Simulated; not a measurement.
CH5BOSi

Input

```
crystal:
  periodic: [false, false, false]
  atoms:
    - {symbol: O, position_ang: [1.059957, 1.660630, -0.887410]}
    - {symbol: C, position_ang: [0.382859, 0.824095, -1.467684]}
    - {symbol: B, position_ang: [-0.549870, 0.473832, -0.302071]}
    - {symbol: Si, position_ang: [-0.033940, -0.896989, 1.073890]}
    - {symbol: H, position_ang: [0.558734, 0.558867, -2.523881]}
    - {symbol: H, position_ang: [-1.528903, 1.149270, -0.182923]}
    - {symbol: H, position_ang: [-1.009056, -2.021219, 0.959655]}
    - {symbol: H, position_ang: [1.333026, -1.442572, 0.858313]}
    - {symbol: H, position_ang: [-0.124408, -0.352215, 2.455012]}
basis:
  gaussian: {orbitals: def2-TZVPP}
hamiltonian: {xc: pbe0, dispersion: d4}
output: {orbitals: {seedname: orbitals}}
```

Launched as:

```sh
dft run in.yaml --threads 2 --pin off --events-out ev --progress --plain --max-ram 4352MiB
```

Geometry: PBE0-D4/def2-TZVP.

Theory: RKS PBE0-D4/def2-TZVPP.

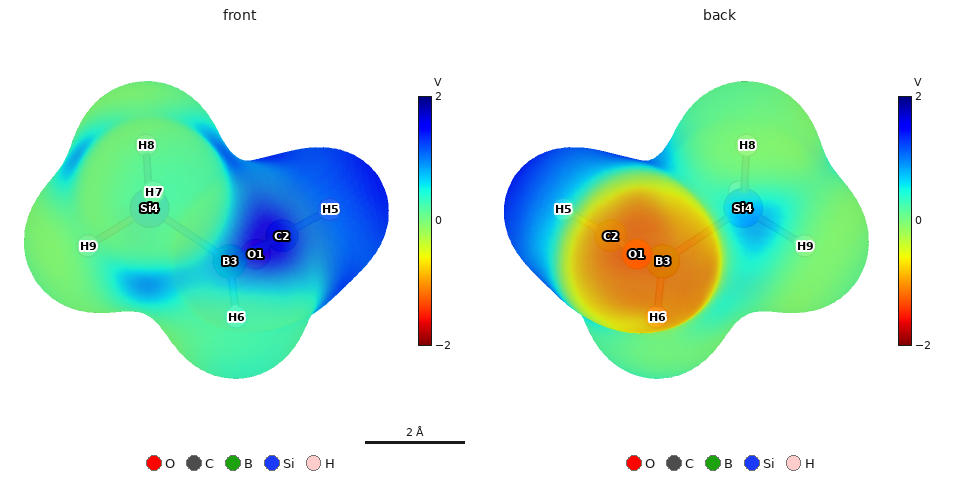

Figure 1. The molecular electrostatic potential painted on the density surface at 0.002 e/bohr³, seen from the front and from behind; the colour scale runs from red (negative) to blue (positive).

Question: Where is the surface potential most negative and most positive?

Answer: The most negative region (about −1.2 V) lies over O1, the most positive (about +1.6 V) over B3. O1 is a likely acceptor of a hydrogen bond.

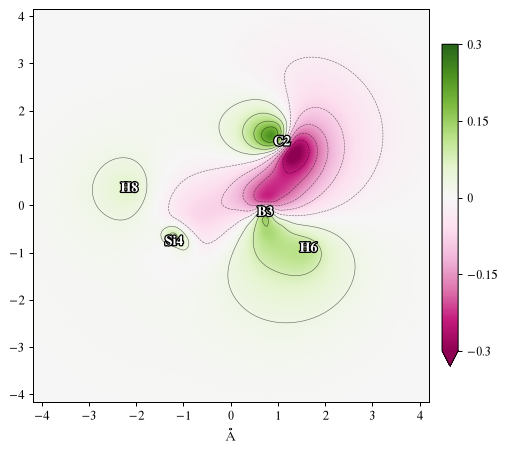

Figure 2. One frontier orbital on the plane of atoms B3, Si4 and H8 (values in Å⁻³ᐟ²; the overall sign is arbitrary).

Question: Which orbital is it: HOMO or LUMO?

Answer: The LUMO, at −1.81 eV. It lies mainly on B3 (about 45 %), Si4 (about 15 %), O1 (about 15 %) and C2 (about 10 %).

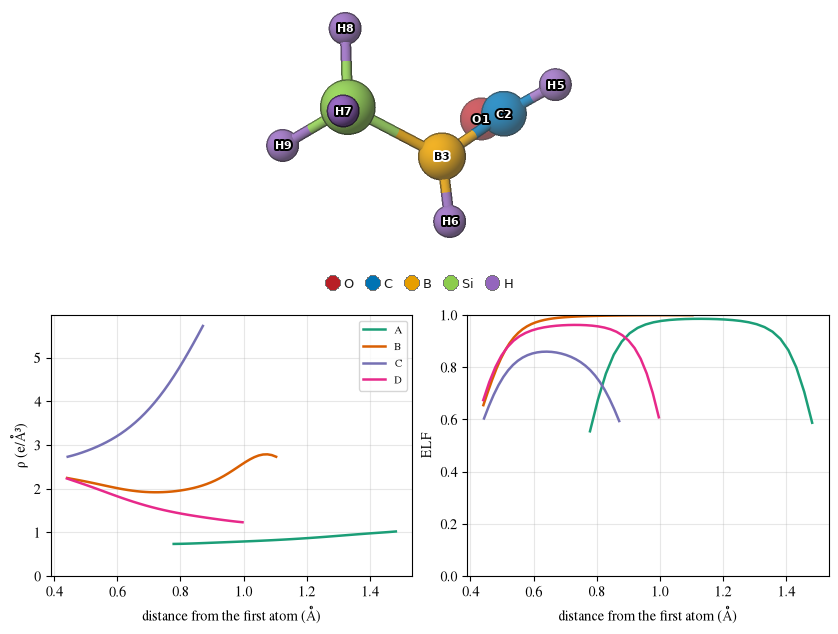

Figure 3. Total electron density and ELF along straight lines between neighbouring atoms. The curves leave out the atomic cores. The structure is drawn too.

Question: Which curve belongs to which contact (C–B, C–H, C–O and Si–B)? The first atom named is at distance zero.

Answer: Curve A: Si–B (2.01 Å): the density is about 0.79 e/Å³ at the midpoint; the ELF peaks at about 1 between the atoms, as expected for a covalent bond. Curve B: C–H (1.10 Å): the density is about 2.1 e/Å³ at the midpoint; the ELF climbs to about 1 towards the hydrogen, as it does in any bond to H (an ordinary covalent bond to hydrogen). Curve C: C–O (1.22 Å): the density is about 3.3 e/Å³ at the midpoint; the ELF peaks at about 0.85 between the atoms (a short, multiple covalent bond). Curve D: C–B (1.53 Å): the density is about 1.5 e/Å³ at the midpoint; the ELF peaks at about 0.95 between the atoms: a covalent bond.

A run of the PBE0-D4/def2-TZVPP single point behind this (9 atoms in its input) took 3 s (wall time) on 2 threads of Arm Neoverse V1. The host was shared, so the time is rough. The program was a development build.
